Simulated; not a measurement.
# Infrared and Raman spectrum of WS₂ from first principles

A single layer of WS₂ with a hexagonal cell, 3.1 Å from its lowest to its highest nuclei, with a = 3.125 Å in the plane. Zone-centre modes computed with LDA by linear response (a plane-wave cutoff of 420 eV and 12 × 12 × 1 k-points). Each line is drawn with a width of 8 cm⁻¹, chosen for the plot; the lines are those of transverse modes.

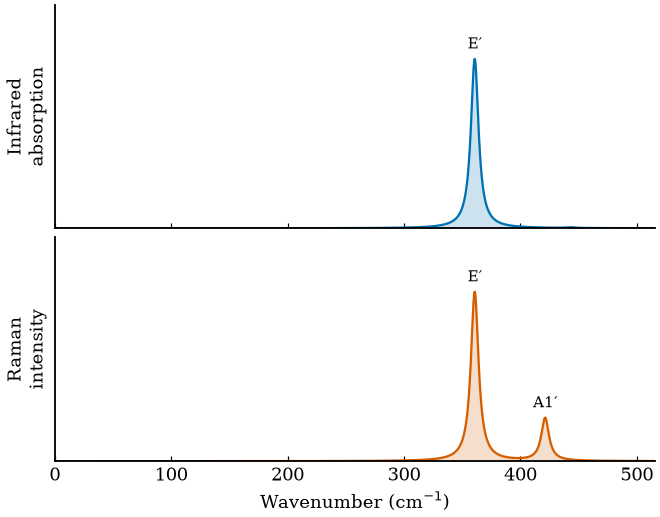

Of the 9 modes at the zone centre three are acoustic. The other 6 lie at four frequencies. Only the E′ mode at 360.7 cm⁻¹ shows in the infrared spectrum. The strongest Raman line is the E′ one at 360.7 cm⁻¹. The crystal lacks a centre of inversion, which lets a mode appear in both spectra: 361 cm⁻¹. The mode at 299 cm⁻¹ has next to no strength in either spectrum.

Run time: 3.9 min on 8 threads of AMD EPYC 7R43 (Zen 3), shared host (DFPT phonons and Raman tensors, LDA, WS2, 3 atoms, k-mesh 12×12×1, cutoff 420 eV).
